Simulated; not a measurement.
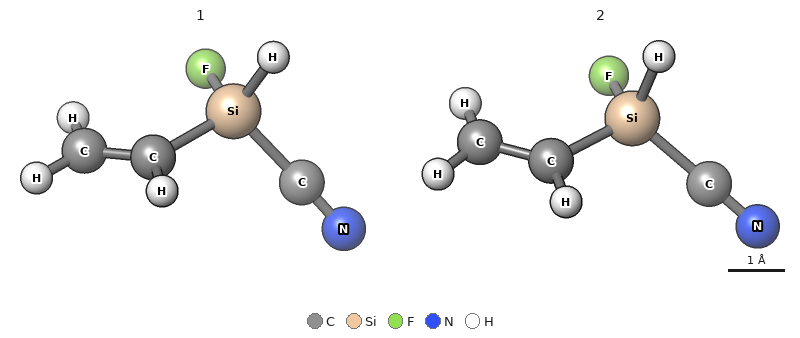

Two geometries of C$_{3}$H$_{4}$FNSi (coarse preliminary run), drawn at one scale. One is the start of a relaxation, the other its converged end. A ball-and-stick model, seen at a tilt.

These are results of RKS PBE-D4/def2-SVP, not measurements. (force threshold 0.03 eV/Å; at most 200 steps)

> Which of the two is the end point?

Structure 1 is the relaxed one. The start comes from a force field. An H atom moves most after the best rigid fit: 0.41 Å. By element the largest moves are H 0.41 Å, N 0.31 Å, C 0.20 Å, Si 0.17 Å, F 0.17 Å. Some distances before and after: C–H 1.052 → 1.104 Å, F–Si 1.598 → 1.637 Å, C–Si 1.827 → 1.856 Å, C–H 1.085 → 1.104 Å. Bond angles that change, for instance: Si–C–H 111.2° → 118.7°, C–Si–H 108.9° → 115.3°, C–C–H 115.9° → 121.9°. Among other motions, groups turn about C–Si by about 20°. After 7 accepted moves (8 points after the start) the energy has fallen by 7.04 kcal/mol. Largest force component: 2.6 eV/Å at the start, 0.024 eV/Å at the end. The line search rejected the trial step at point 3 of the run, counted from 0.

Cost: the run behind this (10 atoms in its input) took 11 s of wall time on 4 threads of Arm Neoverse V2. The command was `dft run in.yaml --threads 4 --pin off --events-out ev --progress --plain --max-ram 10444MiB`. The host was shared, and the program was a development build.
